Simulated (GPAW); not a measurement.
## ethene-1,2-dithiol between two Al chains: current against bias, fitted and tested on a withheld row

System: ethene-1,2-dithiol between two Al chains, 12 Al, 2 S, 2 H and 2 C in the cell. Cell as run: a = 9.504, b = 9.000, c = 34.390 Å, angles 90.0, 90.0, 90.0°, 18 atoms. From the study “Ballistic transport through ethene-1,2-dithiol between two Al chains, cheap and dear”.

Method: GPAW LCAO, PAW setups; Landauer transmission from Green's functions with principal layers (ASE), zero bias; GPAW LCAO, PAW setups; Landauer transmission from Green's functions with principal layers (ASE), zero bias (GPAW 26.7.0). Settings shared by all rows: DZP basis, PBE, grid spacing 0.2 Å, smearing width 0.1 eV, energies (-2, 2, 0.05) eV, broadening 0.0001 eV, 1×1×3 SCF mesh, 12 k-points along the leads, period 9.6 Å, temperature 77 K. The geometry was built from estimated bond lengths and not relaxed, so the numbers describe this model structure. Semilocal functionals put molecular levels too near the Fermi level, so such conductances usually come out too high, and chain electrodes have a sharper density of states than real ones. The currents use the zero-bias T(E) throughout, which holds only while the bias is small against the distance to the nearest feature.

Current through one cell, from the zero-bias transmission. not self-consistent under bias; the bias window is split evenly.

The table, with one value held back:

| bias (V) | current (μA) |
| --- | --- |
| 0.1 | 3.26 |
| 0.2 | 6.41 |
| 0.5 | 14.59 |
| 1 | 22.40 |
| 1.5 | ? |
| 2 | 40.05 |

**Question.** Fit the rows given and predict the current at bias = 1.5 V.

**Law.** With a transmission fixed at zero bias and a window split evenly, the current is odd in the bias: the first term is the conductance and the next ones follow the change of the transmission across the window. In symbols, I = c1 V + c3 V³ + c5 V⁵, with current in μA.

**Fit.** Least squares on 5 rows gives c1 = 32.1534, c3 = -12.0045 and c5 = 2.2431.

| bias (V) | computed | fit | computed − fit |
| --- | --- | --- | --- |
| 0.1 | 3.26 | 3.203 | 0.057 |
| 0.2 | 6.41 | 6.335 | 0.075 |
| 0.5 | 14.59 | 14.646 | -0.056 |
| 1 | 22.40 | 22.392 | 0.008 |
| 2 | 40.05 | 40.050 | 0.000 |

In this fit the linear term is a conductance of 0.415 G₀ (G₀ = 77.48 μS).

**Prediction.** At bias = 1.5 V the law predicts 24.748 μA. The computed value is 33.11 μA, 8.362 above the prediction (33.8 % of it). The row lies between fitted rows, so this is an interpolation. The miss is 170 times the rms residual of the fit, 0.049.

So the prediction fails: the law follows the fitted rows but not this one.

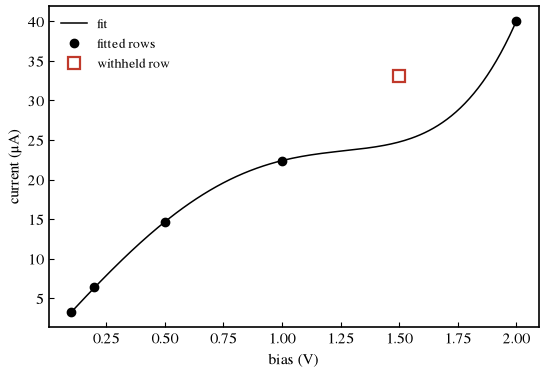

The rows, the fitted law and the withheld row.

Cost of the run (GPAW, transmission, PBE, LCAO, Al6HCS, 18 atoms, k-mesh 1×1×3, basis dzp, transverse mesh 1×1): 70 s of wall time on 1 thread of Intel Xeon Platinum 8559C (Emerald Rapids), shared host.

[Hosts, paths, dates, database ids (printed as entryN), source tags and the programs' standing remarks are cut or masked in the printed files.]
